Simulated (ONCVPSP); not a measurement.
# Ge: generating and testing an ONCV potential

Do these settings give a usable potential? It is generated, then checked for transferability, scattering, ghosts and hardness.

The numbers are computed with ONCVPSP 4.0.1.1 (patched build) (LDA (Perdew-Wang 92), scalar-relativistic, spin-unpolarised reference atom).

### 1 The design

The settings as typed:

* element: germanium (Ge, Z = 32)
* type: optimised norm-conserving Vanderbilt (ONCV)
* frozen core: [Ne]
* valence charge: 22
* reference configuration: 3s2 3p6 3d10 4s2 4p1.75 (charge +0.25)
* partial waves: 3s+4s: rc 0.80 bohr, ncon 3, nbas 6, qcut 19.8 1/bohr, 2 projectors; 3p+4p: rc 1.05 bohr, ncon 3, nbas 8, qcut 14.8 1/bohr, 2 projectors; 3d: rc 1.30 bohr, ncon 4, nbas 8, qcut 14 1/bohr, 1 projector
* local potential: polynomial inside 0.70 bohr (lpopt 5, dvloc0 4 Ha)
* core correction: Teter function fitted to the true core (icmod 2), fcfact 0.75

### 2 The generation run

Ge.dat reads:

```
# ATOM AND REFERENCE CONFIGURATION
# atsym  z   nc   nv     iexc    psfile
  Ge 32.00    3    5  -001012      upf
#
#   n    l    f
    1    0    2.00
    2    0    2.00
    2    1    6.00
    3    0    2.00
    3    1    6.00
    3    2   10.00
    4    0    2.00
    4    1    1.75
#
# PSEUDOPOTENTIAL AND OPTIMIZATION
# lmax
    2
#
#   l,   rc,      ep,       ncon, nbas, qcut
    0    0.80    0.00    3    6   19.80
    1    1.05    0.00    3    8   14.80
    2    1.30    0.00    4    8   14.00
#
# LOCAL POTENTIAL
# lloc, lpopt,  rc(5),   dvloc0
    4    5    0.70    4.00
#
# VANDERBILT-KLEINMAN-BYLANDER PROJECTORs
# l, nproj, debl
    0    2    1.20
    1    2    2.10
    2    1    1.30
#
# MODEL CORE CHARGE
# icmod, fcfact, rcfact
    2    0.75    0.75
#
# LOG DERIVATIVE ANALYSIS
# epsh1, epsh2, depsh
   -8.00    5.00    0.04
#
# OUTPUT GRID
# rlmax, drl
    6.00    0.01
#
# TEST CONFIGURATIONS
# ncnf
    4
# nvcnf
#   n    l    f
    5
    3    0    2.00
    3    1    6.00
    3    2   10.00
    4    0    2.00
    4    1    2.00
#
    5
    3    0    2.00
    3    1    6.00
    3    2   10.00
    4    0    2.00
    4    1    1.00
#
    5
    3    0    2.00
    3    1    6.00
    3    2   10.00
    4    0    2.00
    4    1    0.00
#
    5
    3    0    2.00
    3    1    6.00
    3    2   10.00
    4    0    0.00
    4    1    4.00
#
```

Launch:

```console
$ oncvpsp.x < Ge.dat > Ge.out
```

Output in Ge.out (without the consistency checks and plot data):

```text
ONCVPSP  (Optimized Norm-Conservinng Vanderbilt PSeudopotential)
scalar-relativistic version 4.0.1.1, modified

#   n    l    f        energy (Ha)
    1    0    2.00    -4.0215605E+02
    2    0    2.00    -5.0401817E+01
    2    1    6.00    -4.4103314E+01
    3    0    2.00    -6.2398239E+00
    3    1    6.00    -4.3158743E+00
    3    2   10.00    -1.1616924E+00
    4    0    2.00    -5.0853437E-01
    4    1    1.75    -2.1147584E-01

Reference configufation results
  iterations    25
  all-electron total energy (Ha)   -2.09585453D+03

Begin loop to  construct optimized pseudo wave functions
and semi-local pseudopoentials for all angular momenta

Calculating optimized projector #   1

 for l=   0

    Fraction of norm inside rc  0.795694
    Optimizing pswf for qcut=  19.80 a_B^-1,  ecut= 196.11 Ha
    Residual kinetic energy error=  1.00D-07 Ha

    Energy error per electron        Cutoff
         Ha          eV             Ha
         0.01000     0.27211       85.72
         0.00100     0.02721      107.15
         0.00010     0.00272      123.60
         0.00001     0.00027      136.83

Calculating optimized projector #   2

 for l=   0

    Fraction of norm inside rc  0.037592
    Optimizing pswf for qcut=  19.80 a_B^-1,  ecut= 196.11 Ha
    Residual kinetic energy error=  8.41D-09 Ha

    Energy error per electron        Cutoff
         Ha          eV             Ha
         0.01000     0.27211       66.77
         0.00100     0.02721       93.69
         0.00010     0.00272      116.67
         0.00001     0.00027      135.87

Calculating optimized projector #   1

 for l=   1

    Fraction of norm inside rc  0.924584
    Optimizing pswf for qcut=  14.80 a_B^-1,  ecut= 109.56 Ha
    Residual kinetic energy error=  2.86D-09 Ha

    Energy error per electron        Cutoff
         Ha          eV             Ha
         0.01000     0.27211       49.23
         0.00100     0.02721       62.46
         0.00010     0.00272       74.10
         0.00001     0.00027       84.12

Calculating optimized projector #   2

 for l=   1

    Fraction of norm inside rc  0.026819
    Optimizing pswf for qcut=  14.80 a_B^-1,  ecut= 109.56 Ha
    Residual kinetic energy error=  2.79D-10 Ha

    Energy error per electron        Cutoff
         Ha          eV             Ha
         0.01000     0.27211       32.90
         0.00100     0.02721       47.84
         0.00010     0.00272       61.27
         0.00001     0.00027       73.02

Calculating optimized projector #   1

 for l=   2

    Fraction of norm inside rc  0.913051
    Optimizing pswf for qcut=  14.00 a_B^-1,  ecut=  98.02 Ha
    Residual kinetic energy error=  1.04D-07 Ha

    Energy error per electron        Cutoff
         Ha          eV             Ha
         0.01000     0.27211       61.06
         0.00100     0.02721       71.77
         0.00010     0.00272       80.27
         0.00001     0.00027       86.74

Construct Vanderbilt / Kleinmman-Bylander projectors

B matrix Hermiticity error, ll=   0
   1   2    1.1108E-03

  Orthonormal projector coefficients  4.9012E+01  3.8177E+00

B matrix Hermiticity error, ll=   1
   1   2    5.0018E-04

  Orthonormal projector coefficients  5.5743E+00  7.3560E-01

Model core correction analysis
  based on d2Exc/dn_idn_j

d2excae - all-electron derivatives

   -4.420513D-02   -4.182197D-02   -3.444609D-02   -3.186249D-03
   -1.552414D-03
   -4.182205D-02   -4.066787D-02   -3.380789D-02   -3.702112D-03
   -1.800707D-03
   -3.444629D-02   -3.380802D-02   -3.244620D-02   -6.415301D-03
   -3.253795D-03
   -3.186233D-03   -3.702044D-03   -6.414837D-03   -2.985105D-02
   -2.434173D-02
   -1.552425D-03   -1.800706D-03   -3.253653D-03   -2.434079D-02
   -2.632164D-02

d2excps - pseudofunction derivatives with no core correction

   -4.741820D-02   -4.553591D-02   -3.800650D-02   -3.596461D-03
   -1.804487D-03
   -4.553593D-02   -4.458979D-02   -3.653456D-02   -4.175775D-03
   -2.076761D-03
   -3.800668D-02   -3.653468D-02   -3.437641D-02   -6.470979D-03
   -3.256560D-03
   -3.596463D-03   -4.175730D-03   -6.470516D-03   -2.988464D-02
   -2.436327D-02
   -1.804509D-03   -2.076776D-03   -3.256419D-03   -2.436233D-02
   -2.633475D-02

rms 2nd derivative error    1.983057E-03

amplitude prefactor, scale prefactor
   14.4119    1.1379

d2excps - pseudofunction derivatives with core correction

   -4.459265D-02   -4.209235D-02   -3.674489D-02   -3.337578D-03
   -1.626878D-03
   -4.209244D-02   -4.017518D-02   -3.505952D-02   -3.856954D-03
   -1.845697D-03
   -3.674503D-02   -3.505956D-02   -3.379197D-02   -6.356818D-03
   -3.181580D-03
   -3.337567D-03   -3.856888D-03   -6.356355D-03   -2.986079D-02
   -2.434675D-02
   -1.626891D-03   -1.845697D-03   -3.181438D-03   -2.434581D-02
   -2.632260D-02

rms 2nd derivative error    8.044418E-04

Pseudoatom total energy -284.784814

Diagnostic tests using Vanderbilt-Kleinman-Bylander pseudopotentials
  1 or more projectors used as specified by nproj input data

   l    rcore       rmatch      e in        delta e   norm test  slope test

   0   0.8016025   0.8259409  -6.2398239   0.0000574   1.0002986   1.0003565
   0   0.8016025   0.8259409  -0.5085344   0.0000463   1.0003608   1.0001658

   1   1.0555193   1.0875672  -4.3158743   0.0002426   1.0001141   1.0001668
   1   1.0555193   1.0875672  -0.2114758   0.0000339   1.0002952   1.0001075

   2   1.3013542   1.3408661  -1.1616924  -0.0000052   0.9999910   1.0000107

 Testing for bound ghosts
   n   l    E NL Schr. Eq   E Basis Diag.   E Cutoff

   1   0       -6.239766       -6.239558    197.63
   2   0       -0.508488        0.133168    197.63

   2   1       -4.315632       -4.315617    272.86
   3   1       -0.211442        0.104818    272.86

   3   2       -1.161698       -1.161502    153.01

 Testing for highly-localized positive-energy ghosts
       l    <radius>/rc     E Basis Diag.   E Cutoff

Test configuration 0

   n   l     f        eae           eps        diff
   1   0  2.0000 -402.15605500
   2   0  2.0000  -50.40181704
   2   1  6.0000  -44.10331395
   3   0  2.0000   -6.23982389   -6.23976644    5.74D-05
   3   1  6.0000   -4.31587431   -4.31563167    2.43D-04
   3   2 10.0000   -1.16169241   -1.16169762   -5.21D-06
   4   0  2.0000   -0.50853437   -0.50848810    4.63D-05
   4   1  1.7500   -0.21147584   -0.21144195    3.39D-05

    Total energies and differences
      AE_ref= -2.09585453D+03  AE_tst= -2.09585453D+03  dif=  0.00D+00
      PS_ref= -2.84784814D+02  PS_tst= -2.84784814D+02  dif= -1.33D-11
      PSP excitation error=  1.33D-11

Test configuration 1

   n   l     f        eae           eps        diff
   1   0  2.0000 -402.08006791
   2   0  2.0000  -50.32627815
   2   1  6.0000  -44.02771123
   3   0  2.0000   -6.16429471   -6.16420633    8.84D-05
   3   1  6.0000   -4.24034169   -4.24006754    2.74D-04
   3   2 10.0000   -1.08628908   -1.08626943    1.96D-05
   4   0  2.0000   -0.43899520   -0.43895527    3.99D-05
   4   1  2.0000   -0.14871438   -0.14868619    2.82D-05

    Total energies and differences
      AE_ref= -2.09585453D+03  AE_tst= -2.09589946D+03  dif= -4.49D-02
      PS_ref= -2.84784814D+02  PS_tst= -2.84829742D+02  dif= -4.49D-02
      PSP excitation error= -2.30D-06

Test configuration 2

   n   l     f        eae           eps        diff
   1   0  2.0000 -402.41701054
   2   0  2.0000  -50.66024650
   2   1  6.0000  -44.36208384
   3   0  2.0000   -6.49803710   -6.49818399   -1.47D-04
   3   1  6.0000   -4.57407500   -4.57404086    3.41D-05
   3   2 10.0000   -1.41913436   -1.41929559   -1.61D-04
   4   0  2.0000   -0.74021131   -0.74014669    6.46D-05
   4   1  1.0000   -0.42146137   -0.42141234    4.90D-05

    Total energies and differences
      AE_ref= -2.09585453D+03  AE_tst= -2.09561905D+03  dif=  2.35D-01
      PS_ref= -2.84784814D+02  PS_tst= -2.84549332D+02  dif=  2.35D-01
      PSP excitation error= -7.21D-08

Test configuration 3

   n   l     f        eae           eps        diff
   1   0  2.0000 -402.82842097
   2   0  2.0000  -51.06508515
   2   1  6.0000  -44.76777488
   3   0  2.0000   -6.90192104   -6.90266746   -7.46D-04
   3   1  6.0000   -4.97785661   -4.97843499   -5.78D-04
   3   2 10.0000   -1.82088312   -1.82148203   -5.99D-04
   4   0  2.0000   -1.08894223   -1.08886174    8.05D-05

    Total energies and differences
      AE_ref= -2.09585453D+03  AE_tst= -2.09504172D+03  dif=  8.13D-01
      PS_ref= -2.84784814D+02  PS_tst= -2.83971979D+02  dif=  8.13D-01
      PSP excitation error= -2.67D-05

Test configuration 4

   n   l     f        eae           eps        diff
   1   0  2.0000 -402.20655364
   2   0  2.0000  -50.44831893
   2   1  6.0000  -44.14956232
   3   0  2.0000   -6.28990397   -6.29015090   -2.47D-04
   3   1  6.0000   -4.36549055   -4.36554054   -5.00D-05
   3   2 10.0000   -1.20805880   -1.20898134   -9.23D-04
   4   1  4.0000   -0.19593250   -0.19589551    3.70D-05

    Total energies and differences
      AE_ref= -2.09585453D+03  AE_tst= -2.09529809D+03  dif=  5.56D-01
      PS_ref= -2.84784814D+02  PS_tst= -2.84228381D+02  dif=  5.56D-01
      PSP excitation error=  7.27D-06
```

It took 3.3 s on 1 thread of Intel Xeon 6975P-C, shared host.

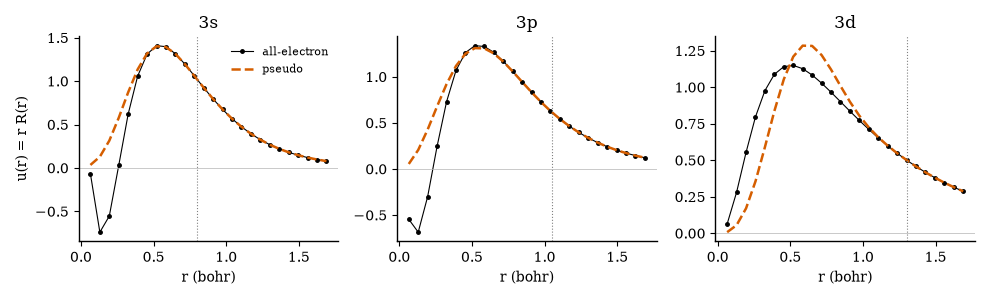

All-electron and pseudo partial waves (3s, 3p, 3d), with the matching radii dotted. The curves join 26 sampled radii, too few to resolve the innermost nodes.

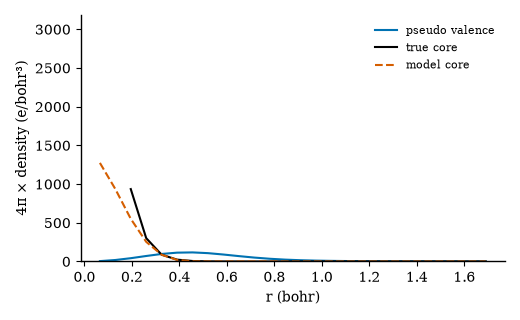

Valence density, true core and model core. The true core is left out near the nucleus, where the program caps it.

### 3 Transferability, from the output's test configurations

Energies count from the reference configuration 3s2 3p6 3d10 4s2 4p1.75; the error is all-electron less pseudo.

```tsv
valence configuration	charge	ΔE all-electron (eV)	error AE − PS (meV)
3s2 3p6 3d10 4s2 4p2	0	-1.223	-0.1
3s2 3p6 3d10 4s2 4p1	+1	6.408	0.0
3s2 3p6 3d10 4s2 4p0	+2	22.118	-0.7
3s2 3p6 3d10 4s0 4p4	0	15.142	+0.2
```

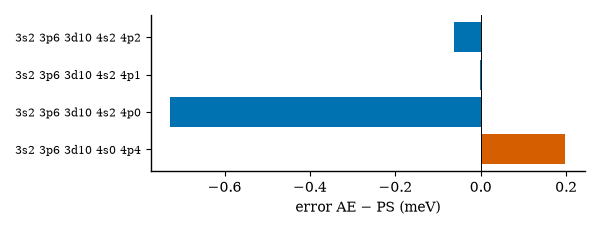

Error of the potential in each test configuration.

### 4 Scattering by logarithmic derivatives

Taken from the files of the generation run. The phase is arctan(r·R′/R) of the radial function R, unwrapped, with energies in Ha. A pole is an energy at which the radial function vanishes at the test radius. The pseudo phase is shifted by a multiple of π to meet the all-electron one at the reference energy. Levels narrower than the energy grid can be missing from the poles. The last column is the largest difference on the grid between −0.5 and +0.5 Ha.

```tsv
channel	radius (bohr)	reference (Ha)	poles AE	poles PS	window around the reference with phases within 0.05 rad (Ha)	largest difference near zero (rad)
s	0.81	-0.51	-1.86	-1.86	the whole range	0.000
p	1.07	-0.21	-3.26	-3.26	the whole range	0.000
d	1.32	-1.16	-0.68	-0.67	below 0.8	0.025
```

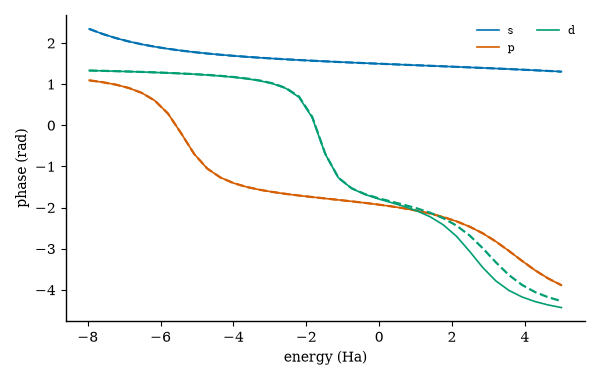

All-electron (solid) and pseudo (dashed) phases against energy.

### 5 Plane-wave cutoff and ghosts

From the same output: the cutoffs (Ha) at which the residual kinetic energy of the hardest occupied pseudo-wave falls to 1 and 0.1 mHa per electron are 107 Ha and 124 Ha.

The program's own ghost test: no bound ghost flagged; no localised positive-energy state flagged.

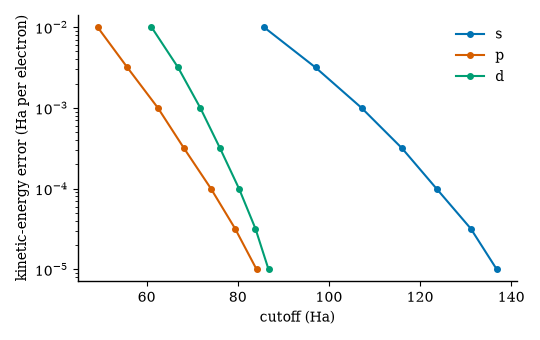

Convergence profile of the first projector's wave in each channel.

### 6 Outcome

| quantity | value |
| --- | --- |
| cutoffs for 1 and 0.1 mHa per electron, occupied waves | 107 Ha and 124 Ha |
| bound ghosts | none found |
| GHOST(+) flags | none at low energy |
| largest test error (AE − PS) | -0.7 meV, for 3s2 3p6 3d10 4s2 4p0 |
| largest phase difference near zero energy, channels read | 0.025 rad |
| rms error of d²Exc/dn², without and with the model core | 1.98 and 0.80 mHa |

What this shows: By total energies transferability is very good: the largest error is 0.7 meV on 22.1 eV, for 3s2 3p6 3d10 4s2 4p0. By its cutoff, 107 Ha for the looser tolerance, it is very hard. No bound ghost shows below the valence levels. Near zero energy the phases of the channels with partial waves agree within 0.025 rad. These are tests on the free atom; a crystal test is still owed.
